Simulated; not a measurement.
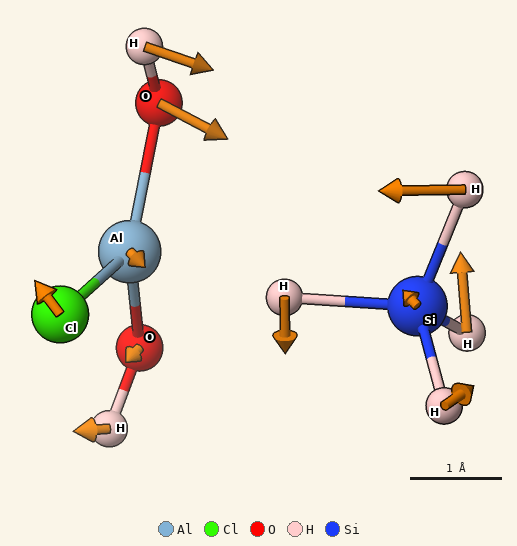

A relaxation of AlSiH$_{6}$O$_{2}$Cl. The starting structure is drawn; orange arrows show the displacements, at their true length. The two geometries are superimposed by the best rigid fit.

Style: ball-and-stick. Shown at a tilt.

The run was meant to prepare an end point of a later path (reaction) calculation, from a guessed geometry; whether the relaxed structure still is that end point isn't judged here.

Level of theory: RKS PBE0-D4/6-31G*.

Input
```yaml
crystal:
  periodic: [false, false, false]
  atoms:
    - { symbol: Al, position_ang: [-0.002089, -0.46274, -0.035123] }
    - { symbol: Cl, position_ang: [0.017986, -1.02455, 2.084256] }
    - { symbol: O, position_ang: [1.440234, -0.427544, -0.928327] }
    - { symbol: H, position_ang: [2.266329, -0.718125, -0.534549] }
    - { symbol: O, position_ang: [-1.477487, -0.232411, -0.846837] }
    - { symbol: H, position_ang: [-2.303041, -0.354661, -0.369458] }
    - { symbol: Si, position_ang: [0.089258, 2.860116, 1.106543] }
    - { symbol: H, position_ang: [0.814374, 3.287316, 2.330343] }
    - { symbol: H, position_ang: [0.812151, 3.297648, -0.114033] }
    - { symbol: H, position_ang: [-1.303716, 3.373822, 1.1049] }
    - { symbol: H, position_ang: [0.040501, 1.381629, 1.141885] }
basis:
  gaussian: { orbitals: "6-31G*" }
hamiltonian:
  xc: pbe0
  dispersion: d4
relax:
  f_tol: 0.03
  max_steps: 50
```

Launched with:
```bash
dft run input.yaml --threads 2 --pin off --max-ram 3072MiB --backend cpu --events-out ev --progress --plain --runs-dir out
```

**Describe the change and its energy.**

Over 19 accepted moves (20 points after the start) the energy falls by 5.97 kcal/mol. The largest force component goes from 1.1 to 0.027 eV/Å. The line search rejected the trial step at point 10 of the run, counted from 0. The largest move after the best rigid fit is that of H10, 1.03 Å. By element the largest moves are H 1.03 Å, O 0.89 Å, Cl 0.49 Å, Al 0.29 Å, Si 0.27 Å. Some distances before and after: Al1–Si7 3.515 → 3.056 Å, Al1–H11 2.188 → 1.983 Å, Al1–Cl2 2.193 → 2.115 Å, Si7–H11 1.480 → 1.517 Å. Bond angles that change, for instance: H8–Si7–H11 106.5° → 102.2°, H9–Si7–H10 110.7° → 114.8°.

A run of the PBE0-D4/6-31G* relaxation behind this (11 atoms in its input) took 73 s on 2 threads of Arm Neoverse V1, with a peak memory of 0.22 GiB. The host was shared, and the program was a development build.
